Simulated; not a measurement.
# SnClF₂: single-point calculation

System: SnClF₂, multiplicity 2.
Method: B3LYP/def2-SVP, UKS, core potentials def2-SVP.

The geometry was optimised with B3LYP/def2-SVP.

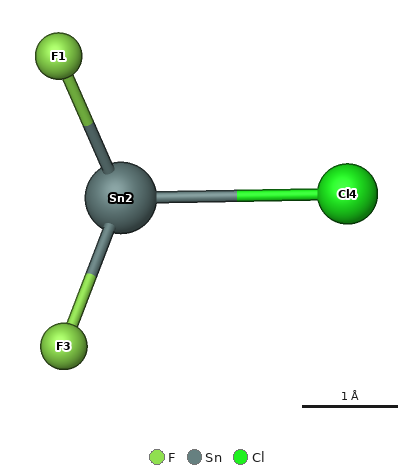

Figure 1. The input geometry (ball-and-stick view, seen at a tilt; atoms are numbered from 1 in the order of the input). Sticks mark near contacts.

**The input**
```yaml
crystal:
  periodic: [false, false, false]
  atoms:
    - symbol: F
      position_ang: [-0.132627, -0.342207, 1.914792]
    - symbol: Sn
      position_ang: [-0.013944, -0.060404, -0.010178]
    - symbol: F
      position_ang: [1.541524, -1.117408, -0.522301]
    - symbol: Cl
      position_ang: [0.492646, 2.239418, -0.393714]
basis:
  gaussian: {orbitals: def2-SVP}
hamiltonian: {xc: {name: B3LYP}}
magnetization: {spin_polarized: true, initial_magnetization: 1}
```

Machine: 1 thread of Intel Xeon @ 2.50GHz (Skylake/Cascade Lake), 128 GiB of memory available, shared host.

Launched with:
```bash
dft run job.yaml --threads 1 --pin off --max-ram 3480MiB --events-out events.jsonl --progress --plain --runs-dir runs
```

**What the program printed**
```
Functional definition: B3LYP
  name "B3LYP"
  parameter a0 = 0.2
  parameter ax = 0.72
  parameter ac = 0.81
  exchange = (1 - a0 - ax)*slater_x + ax*b88_x + a0*exact_x
  correlation = (1 - ac)*vwn_rpa_c + ac*lyp_c
752 factors; integrals over basis functions are off by at most 3.9e-4 eV
mean field evaluation 1: about -23778.4689 eV, gradient 3.7e1 eV
mean field evaluation 2: about -23750.1100 eV, gradient 9.7e1 eV
mean field evaluation 4: about -23783.3765 eV, gradient 5.5e0 eV
mean field evaluation 8: about -23783.5964 eV, gradient 1.6e-1 eV
mean field evaluation 16: about -23783.5965 eV, gradient 2.5e-4 eV
mean field -23783.59652664 eV, -874.0310512532 hartree, gradient 3.9e-5 eV, S^2 0.753685; 0 other end points of the search recorded, 0 dependent functions left out
reference -23783.59673546 eV, -874.0310589272 hartree; 29, 28 occupied and 43, 44 virtual orbitals, 752 factors
Total energy: -23783.59673546 eV, -874.0310589272 hartree
```

**Results in brief**

```json
{"quantity": "outcome", "value": "converged"}
{"quantity": "total energy", "value": "−874.031059 hartree"}
{"quantity": "basis functions", "value": "72"}
{"quantity": "⟨S²⟩", "value": "0.754"}
{"quantity": "SCF solution under orbital rotations", "value": "stable"}
{"quantity": "wall time", "value": "3.9 s"}
{"quantity": "peak memory", "value": "0.2 GiB"}
```
